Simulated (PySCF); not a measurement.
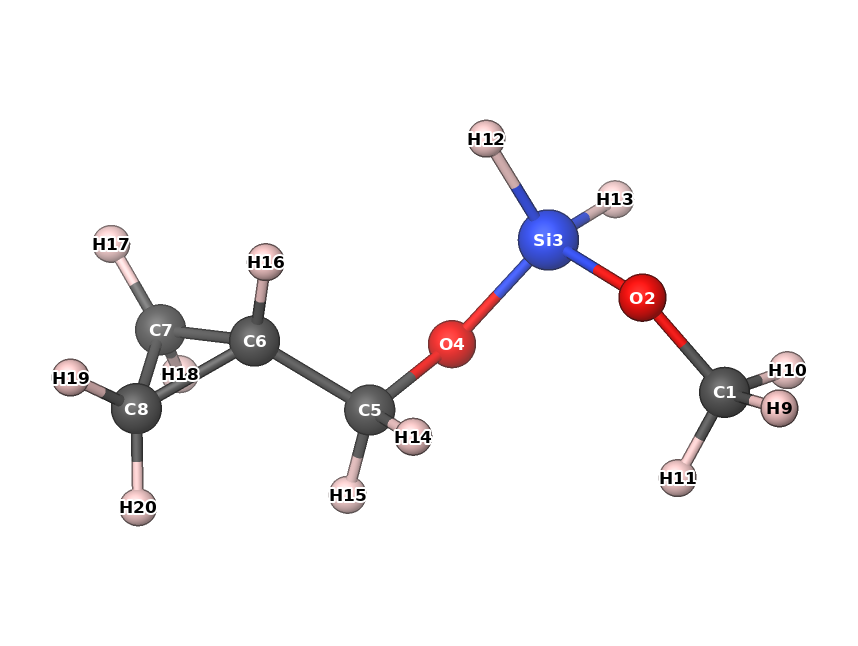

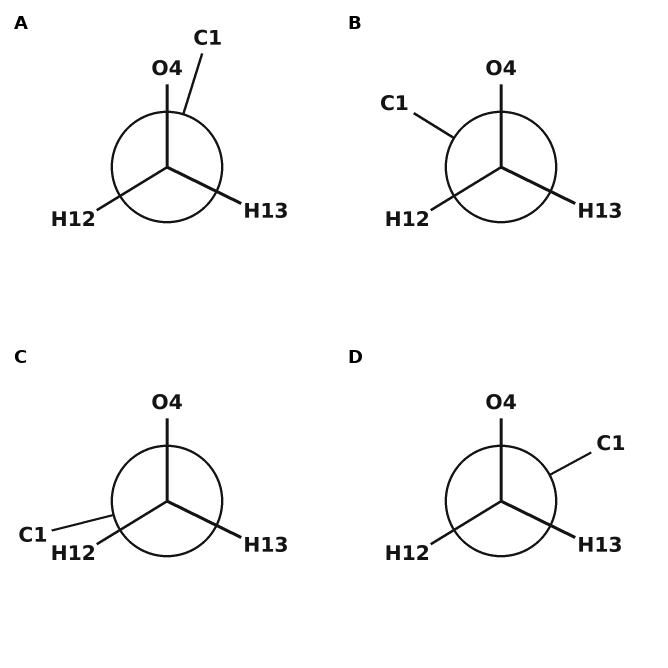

Distant atoms are faded towards the background colour. Bonds that would overlap in a projection are set slightly apart. The computed structure is the end point of a PBE0-D3(BJ)/def2-SVP optimisation. No frequency run is at hand to confirm it as a minimum.

### Which Newman projection shows the view along Si3–O2, with Si3 in front?

D. The torsion angle O4–Si3–O2–C1 is 62°, synclinal (gauche).

Run time: the PBE0-D3(BJ)/def2-SVP geometry optimisation behind this (20 atoms in its input) took 9.1 min on one thread (processor not recorded).
